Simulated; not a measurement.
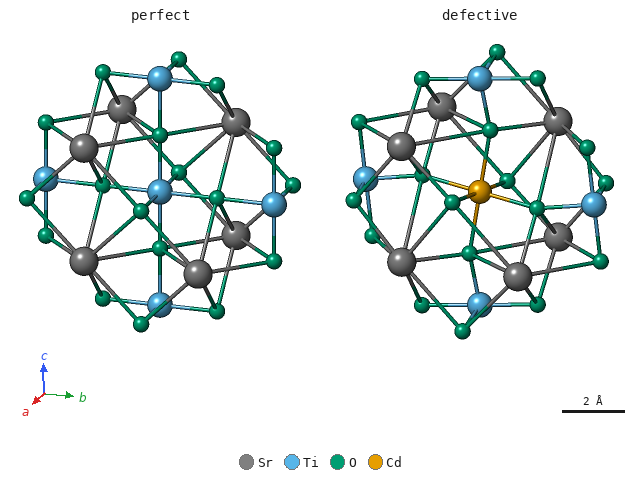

Left: perfect SrTiO$_{3}$. Right: the same region with one point defect, after relaxing the atoms in a supercell of 40 sites. A ball-and-stick model of the atoms within 5.4 Å of one point, in a slice 4.2 Å thick across the line of sight, seen from a free direction.

These are results of DFT, PBEsol, PAW, plane waves, not measurements. Set-up: plane-wave cutoff 420 eV; k-point mesh 1 × 1 × 1; mesh shifted by (0.25, 0.25, 0.25); collinear spin. Fermi-Dirac smearing of 0.01 eV. The axes drawn are those of the host's conventional cell.

**Which defect is it?**

A titanium atom is replaced by cadmium.

The charge state of the cell is 0.

**What does the relaxation do around it?**

In the host the Ti atom has 6 O at 1.95 Å; the Cd atom ends with 6 O at 2.09 Å. Of the host's atoms, an oxygen atom moves furthest from its site, by 0.41 Å. The cell's net moment is 2.00 μB.

Limits of the set-up: the periodic images lie only 7.8 Å apart, so the values are limited by the cell's size.

Timing: the PBEsol relaxation behind this (40 atoms in its input) took 73 s on 7 threads of Arm Neoverse V2. Launch command: `dft run in.yaml --threads 7 --pin off --max-ram 13300MiB --runs-dir r --events-out ev --progress --plain`. The machine was shared with other jobs. The program was a development build.
